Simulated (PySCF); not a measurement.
**C3H5F3O: density, localisation and related maps**

```xyz
12

C     1.7883    0.1384   -0.1853
C     0.3125    0.0662   -0.4727
O    -0.3725   -0.0475    0.7758
C    -1.6986   -0.1643    0.7242
F    -2.2809    0.8755    0.1138
F    -2.0915   -1.2610    0.0619
F    -2.1627   -0.2337    1.9574
H     2.1288   -0.7687    0.3344
H     2.3495    0.2322   -1.1261
H     2.0203    1.0075    0.4470
H    -0.0413    0.9710   -0.9939
H     0.0671   -0.8078   -1.0980
```

Geometry: PBE0-D3(BJ)/def2-SVP.

These are results of PBE0/pcSseg-1, SCF density, gas phase, non-relativistic (PySCF 2.14.0), not measurements.

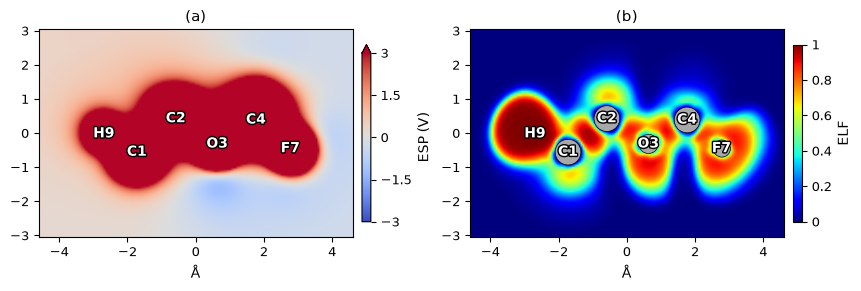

Figure 1. (a) molecular electrostatic potential; (b) ELF on the plane of atoms C1, C2 and O3. Grey discs cover the atomic cores in the ELF map.

> What does the map show?

Atoms in the plane: C, O, F and H. C–F (1.32 Å): the ELF peaks at about 0.85 between the atoms; a shared but strongly polarised pair. C–O (1.33 Å): the ELF peaks at about 0.90 between the atoms (a shared but strongly polarised pair). C–C (1.51 Å): the ELF peaks at about 0.95 between the atoms: a covalent bond. C–H (1.10 Å): the ELF climbs to about 1 towards the hydrogen, as it does in any bond to H (a covalent bond by its length). C–O (1.43 Å): the ELF peaks at about 0.90 between the atoms, as expected for a polar covalent bond. The ELF also peaks beside F7 and O3, away from the bonds: lone-pair regions. In this plane, outside the dense part of the molecule, the potential is most negative (−1.2 V) near O3.

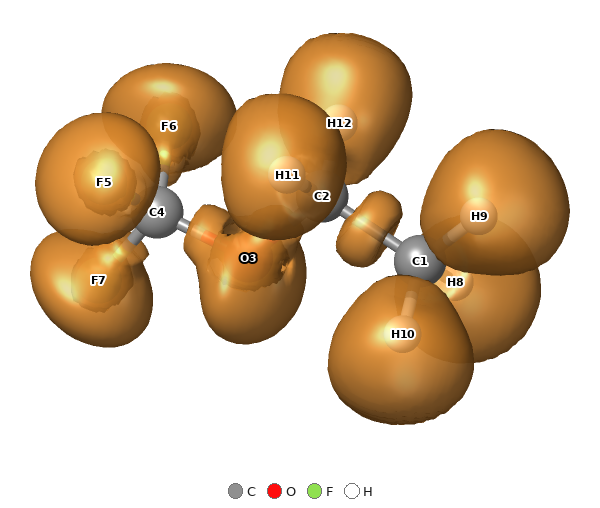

Figure 2. Isosurface of the electron localisation function at 0.75 (orange), seen at a tilt. Only the valence region is drawn (cores and ρ < 0.01 e/Å³ removed).

> Identify the bonds, lone pairs and shells in this picture.

At this value the surface marks out one region between bonded C–C atoms (shared pairs), five regions around hydrogen nuclei, three regions on F in which the atom's valence shell and bonds are merged and one region on O in which the atom's valence shell and bonds are merged.

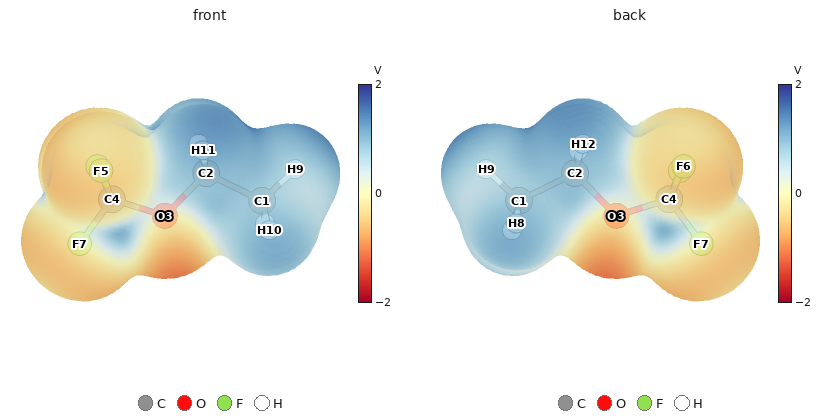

Figure 3. The molecular electrostatic potential painted on the density surface at 0.004 e/bohr³, seen from the front and from behind; red is negative and blue positive.

> Where is the surface potential most negative and most positive?

The most negative region (about −1.1 V) lies over O3, the most positive (about +1.5 V) over C2 and C4. O3 is a likely acceptor of a hydrogen bond.

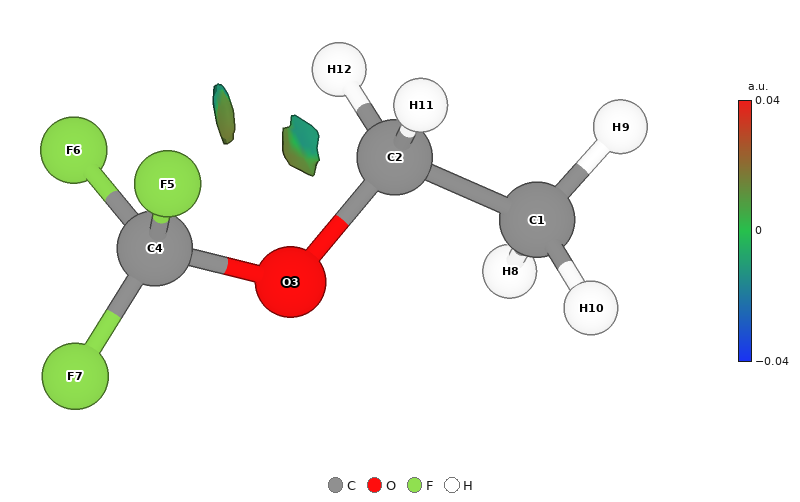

Figure 4. Non-covalent interaction (NCI) plot: the surface where the reduced density gradient is 0.5, for densities under 0.05 a.u., coloured by sign(λ₂)ρ; seen at a tilt.

> What holds or crowds the atoms apart from the covalent bonds?

Near H12, F6 and C2: mostly steric crowding (olive to red); near H11, F5 and C2: mostly steric crowding (olive to red).

The PBE0/pcSseg-1 NMR shielding run behind this (12 atoms in its input) needed 24 s (wall time) on one thread of Intel Xeon Platinum 8488C, with a peak memory of 0.77 GiB. The host was shared with other jobs.
